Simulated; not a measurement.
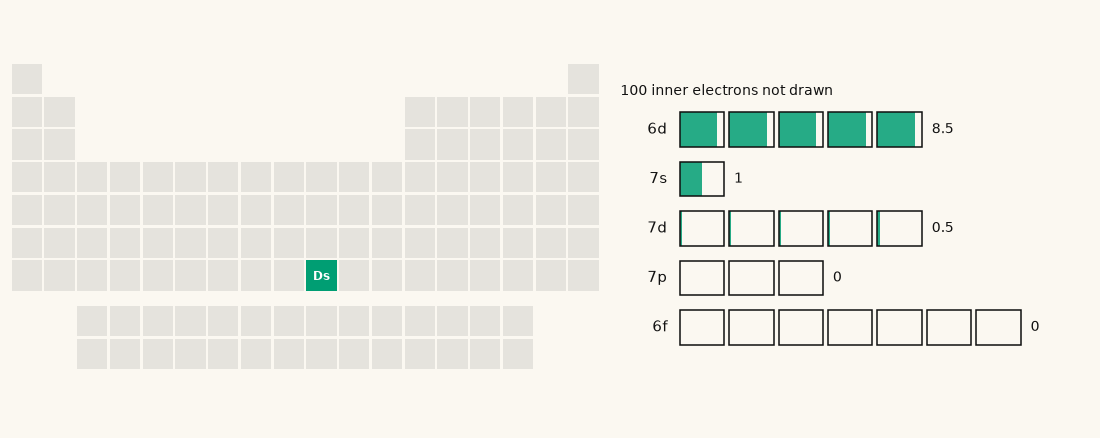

Figure 1. Left, the place of darmstadtium in the periodic table; right, the outer shells as the input fills them: a box for each of the 2l + 1 orbitals, shaded by the share of the shell that is filled, with the electron count at the right.

# Atomic calculation for Ds

Ds, configuration [Rn] 5f14 6d8.5 7s1 7d0.5 7p0 6f0. Level asked for: scalar-relativistic Kohn-Sham, r2SCAN, spin-polarised, spherical densities, finite nucleus (a radial solver).

**The input**
```
Z 110
configuration [Rn] 5f14 6d8.5 7s1 7d0.5 7p0 6f0
relativity scalar-relativistic
functional r2scan,r2scan
spin polarised
nucleus finite rms 6.0522 fm
c 137.035999084
```

Energies in input and log are in hartree, lengths in bohr (the nuclear radius in fm).

**The program's output**
```
1s      1   1.0000       -6729.00839602
2s      1   1.0000       -1359.13243927
2p      1   3.0000       -1034.44603100
3s      1   1.0000        -362.99983175
3p      1   3.0000        -275.94314952
3d      1   5.0000        -220.83590235
4s      1   1.0000        -102.82407366
4p      1   3.0000         -74.58070860
4d      1   5.0000         -53.50811243
4f      1   7.0000         -33.67097706
5s      1   1.0000         -26.10791249
5p      1   3.0000         -16.83910273
5d      1   5.0000          -9.22940748
5f      1   7.0000          -2.22804733
6s      1   1.0000          -4.55333937
6p      1   3.0000          -2.14301484
6d      1   5.0000          -0.37431032
7s      1   1.0000          -0.44655350
7d      1   0.5000          -0.01550650
7p      1   0.0000          -0.36494240
6f      1   0.0000          -0.03448396
1s      2   1.0000       -6729.00786246
2s      2   1.0000       -1359.12976423
2p      2   3.0000       -1034.44361147
3s      2   1.0000        -362.99906966
3p      2   3.0000        -275.94234072
3d      2   5.0000        -220.83411976
4s      2   1.0000        -102.82173834
4p      2   3.0000         -74.57886294
4d      2   5.0000         -53.50574032
4f      2   7.0000         -33.66856618
5s      2   1.0000         -26.10204594
5p      2   3.0000         -16.83407466
5d      2   5.0000          -9.22446588
5f      2   7.0000          -2.21983549
6s      2   1.0000          -4.53892900
6p      2   3.0000          -2.11039154
6d      2   3.5000          -0.31403796
7s      2   0.0000          -0.86164785
7d      2   0.0000          -0.08812126
7p      2   0.0000          -0.36494240
6f      2   0.0000          -0.03448396
Etot -44679.926114360256
Ekin 58219.60092252812
Encl -118250.94608006014
Eh 16010.122854165951
Exc -658.7038109941916
err 0.0003960426273938662
it 170
```

**What the run reported**

- outcome: not converged
- total energy: −44679.9261 hartree
- kinetic energy: 58219.6009 hartree
- electron–nucleus energy: −118250.9461 hartree
- Hartree energy: 16010.1229 hartree
- exchange–correlation energy: −658.703811 hartree
- SCF iterations: 170
- hardware: 1 CPU thread, shared host
- wall time: 4.8 s

**What went wrong**

The run did not meet its convergence test in 170 iterations, so its last values are not results.
